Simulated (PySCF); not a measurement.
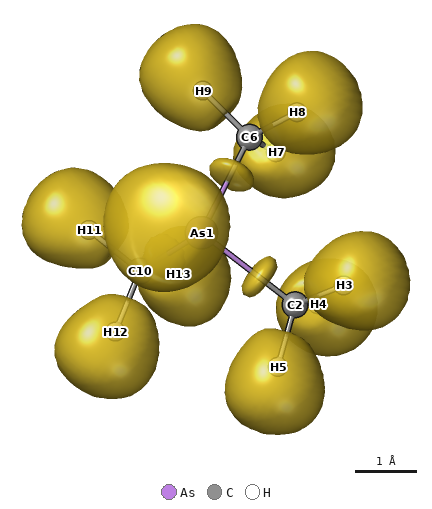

*C3H9As (AsMe3). Isosurface of the electron localisation function at 0.85 (yellow), seen at a tilt. Core shells and regions of very low density are left out.*

Geometry: PBE0-D3(BJ)/def2-SVP.

Method: PySCF 2.14.0, CAM-B3LYP/def2-SVPD, SCF density, gas phase.

The calculation's input:

```
{"job": {"kind": "uv", "xc": "CAM-B3LYP", "basis": "def2-SVPD", "ip": false, "nstates": 10}, "charge": 0, "multiplicity": 1}
As     0.018388    -0.007956     1.036677
C      1.703126    -0.018851     0.023346
H      2.293103     0.871455     0.286650
H      1.522037    -0.023683    -1.062354
H      2.289298    -0.908973     0.295511
C     -0.832460     1.474843     0.065347
H     -0.784381     1.325634    -1.024376
H     -0.326795     2.417562     0.321643
H     -1.886010     1.558039     0.370485
C     -0.861289    -1.469608     0.059810
H     -1.922846    -1.511911     0.345033
H     -0.395757    -2.427736     0.334073
H     -0.785774    -1.330935    -1.029647
```

Launched as:

```sh
OMP_NUM_THREADS=1 python probes_run.py task.json out
```

**Where are the electrons localised?**

The surface consists of three regions between bonded As–C atoms (shared pairs), nine regions around hydrogen nuclei and one lobe on As, pointing away from the bonds (lone pairs).

Values along some short contacts:
C–As (1.97 Å): the ELF peaks at about 0.95 between the atoms: a covalent bond. C–H (1.10 Å): the ELF climbs to about 1 towards the hydrogen, as it does in any bond to H (an ordinary covalent bond to hydrogen).

Time and hardware: the TDDFT CAM-B3LYP/def2-SVPD run behind this (13 atoms in its input) took 65 s (wall time) on one thread of AMD EPYC, with a peak memory of 0.81 GiB. The host was shared, so the time is rough.
